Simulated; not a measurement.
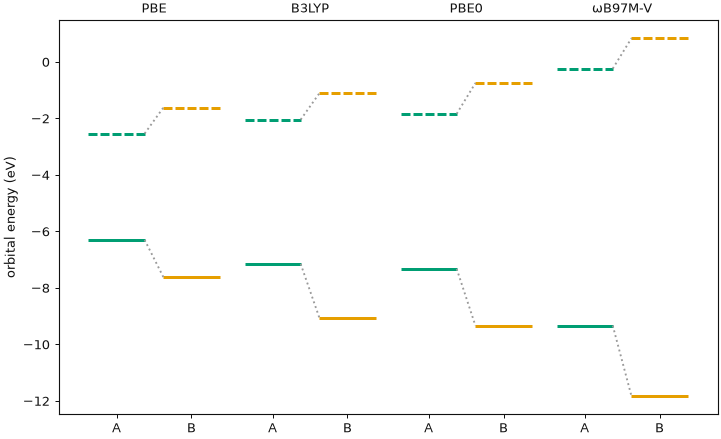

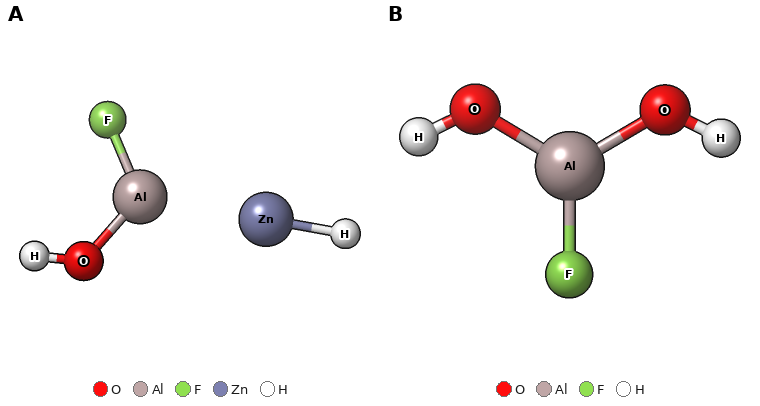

One change: A, ZnAlH₂OF (SMILES [OH][Al]([F])[ZnH]), becomes B, AlH₂O₂F (SMILES [OH][Al]([OH])[F]). ZnH on Al is replaced by OH. HOMO (solid) and LUMO (dashed) computed in def2-TZVPP at PBE0-D4/def2-TZVP geometries, both minima by their frequencies, gas phase. Empty levels above zero depend strongly on the basis.

Question: What does the change do to HOMO and LUMO?

Answer: PBE: the HOMO falls by 1.32 eV, the LUMO rises by 0.92 eV, and the separation goes from 3.76 to 6.00 eV. B3LYP: the HOMO falls by 1.91 eV, the LUMO rises by 0.93 eV, and the separation goes from 5.11 to 7.95 eV. PBE0: the HOMO falls by 2.01 eV, the LUMO rises by 1.09 eV, and the separation goes from 5.49 to 8.59 eV. ωB97M-V: the HOMO falls by 2.50 eV, the LUMO rises by 1.08 eV, and the separation goes from 9.10 to 12.67 eV.

Question: Do the functionals agree on the effect?

Answer: They agree on the direction for both levels; the HOMO shift lies between −2.50 and −1.32 eV and the LUMO shift between 0.92 and 1.09 eV, while the separations themselves differ by up to 6.7 eV between functionals.
